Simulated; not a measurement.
**CH$_{5}$NOSi (SMILES N=C[SiH2]O): density, localisation and related maps**

Input

```
crystal:
  periodic: [false, false, false]
  atoms:
    - {symbol: N, position_ang: [-0.889859, 0.806433, -1.014057]}
    - {symbol: C, position_ang: [0.300396, 0.706234, -0.578918]}
    - {symbol: Si, position_ang: [0.533441, -0.636969, 0.735215]}
    - {symbol: O, position_ang: [-0.954958, -1.292852, 0.915528]}
    - {symbol: H, position_ang: [-0.996371, 1.535429, -1.721391]}
    - {symbol: H, position_ang: [1.112831, 1.350315, -0.943121]}
    - {symbol: H, position_ang: [1.033324, -0.029812, 1.996825]}
    - {symbol: H, position_ang: [1.531093, -1.635285, 0.268134]}
    - {symbol: H, position_ang: [-1.581499, -0.849794, 0.324586]}
basis:
  gaussian: {orbitals: def2-TZVPP}
hamiltonian: {xc: pbe0, dispersion: d4}
output: {orbitals: {seedname: orbitals}}
```

Run with:

```sh
dft run in.yaml --threads 2 --pin off --events-out ev --progress --plain --max-ram 4352MiB
```

Geometry: PBE0-D4/def2-TZVP.

Method: RKS PBE0-D4/def2-TZVPP.

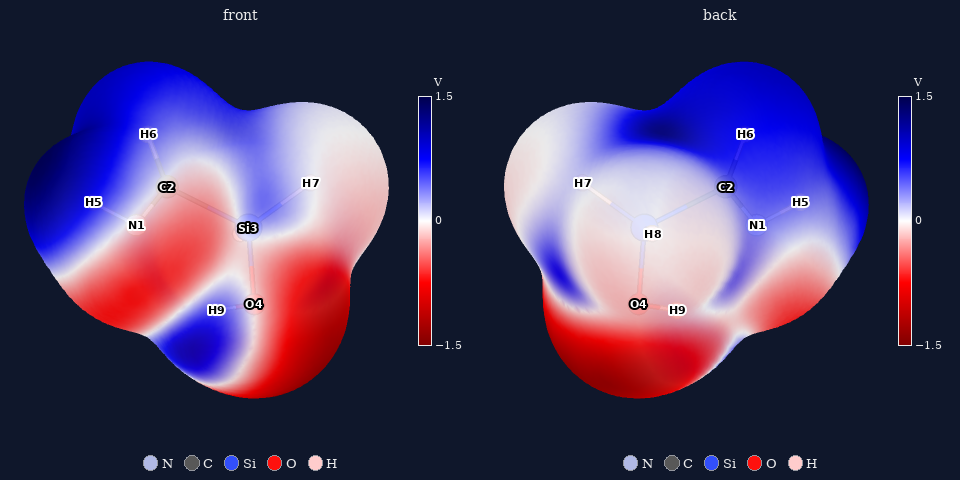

Figure 1. The molecular electrostatic potential painted on the density surface at 0.001 e/bohr³, seen from the front and from behind; the colour scale runs from red (negative) to blue (positive).

Q: Which sites attract a positive test charge, and which a negative one?

A: A positive charge is drawn to the negative regions and a negative charge to the positive ones. The most negative region (about −1.3 V) lies over O4, the most positive (about +1.4 V) over H5. O4 is a likely acceptor of a hydrogen bond.

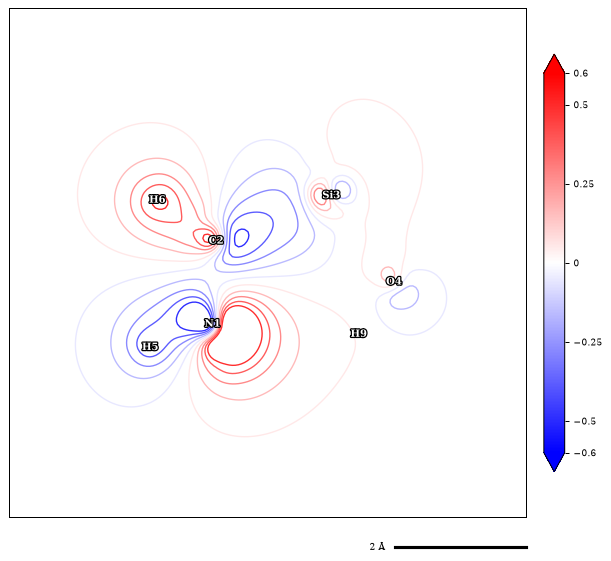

Figure 2. The HOMO on the plane of atoms N1, C2 and Si3 (values in Å⁻³ᐟ²; the overall sign is arbitrary).

Q: What is the character of this orbital?

A: By Hirshfeld shares it lies mainly on N1 (about 45 %), C2 (about 20 %), Si3 (about 10 %), H6 (about 10 %) and H5 (about 5 %). Its energy is −7.82 eV.

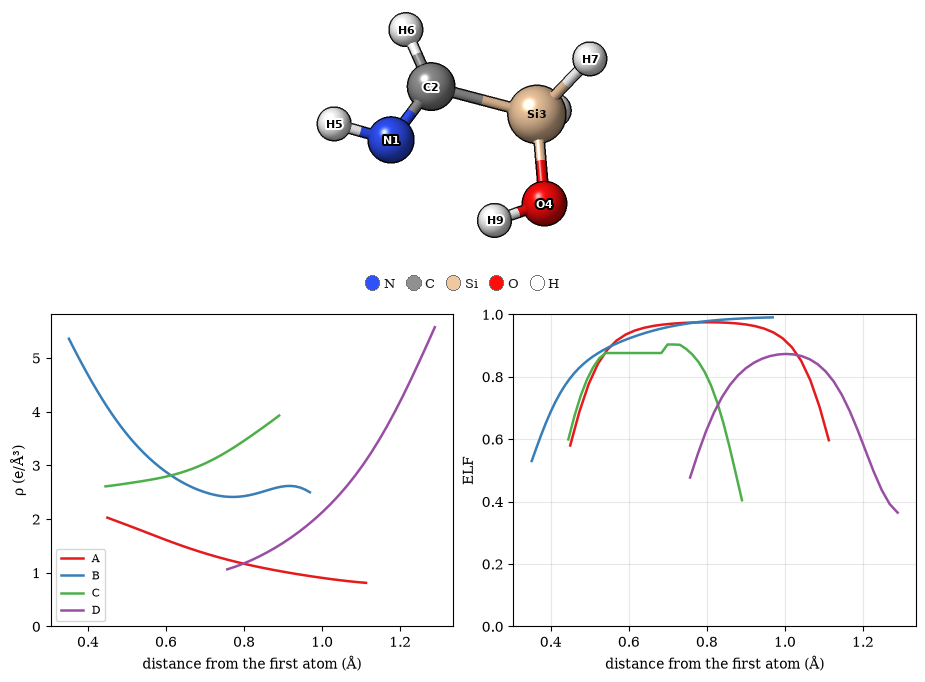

Figure 3. Electron density and electron localisation function along straight lines between neighbouring atoms. The curves leave out the atomic cores. The structure is drawn too.

Q: Which curve belongs to which contact (C–N, C–Si, O–H and Si–O)? The first atom named is at distance zero.

A: Curve A: C–Si (1.89 Å): ρ is about 0.96 e/Å³ halfway; the ELF peaks at about 1 between the atoms (a shared electron pair). Curve B: O–H (0.97 Å): ρ at the midpoint is about 3.7 e/Å³; the ELF climbs to about 1 towards the hydrogen, as it does in any bond to H: a covalent bond by its length. Curve C: C–N (1.27 Å): the density is about 2.9 e/Å³ at the midpoint; the ELF peaks at about 0.90 between the atoms; a multiple bond. Curve D: Si–O (1.64 Å): the density is about 1.2 e/Å³ at the midpoint; the ELF peaks at about 0.85 between the atoms, as expected for a shared but strongly polarised pair.

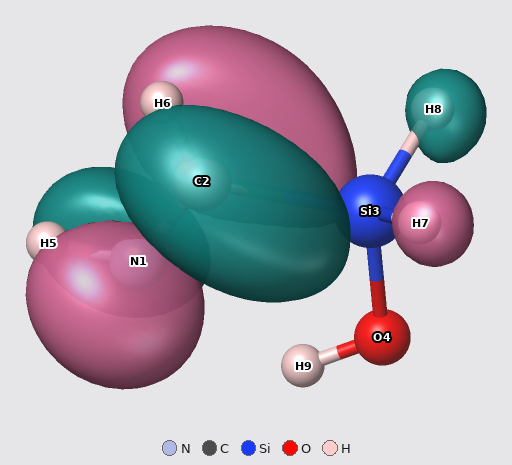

Figure 4. One frontier orbital at ±0.1 Å⁻³ᐟ² (teal and pink are the two phases), seen at a tilt.

Q: Which orbital is it: HOMO or LUMO?

A: The LUMO, at −1.15 eV. By Hirshfeld shares it lies mainly on C2 (about 40 %), N1 (about 35 %) and Si3 (about 15 %); π-antibonding (π*) across C2–N1.

Timing: the PBE0-D4/def2-TZVPP single point behind this (9 atoms in its input) took 2.8 s of wall time on 2 threads of Arm Neoverse V2. The host was shared, so the time is rough. The program was a development build.
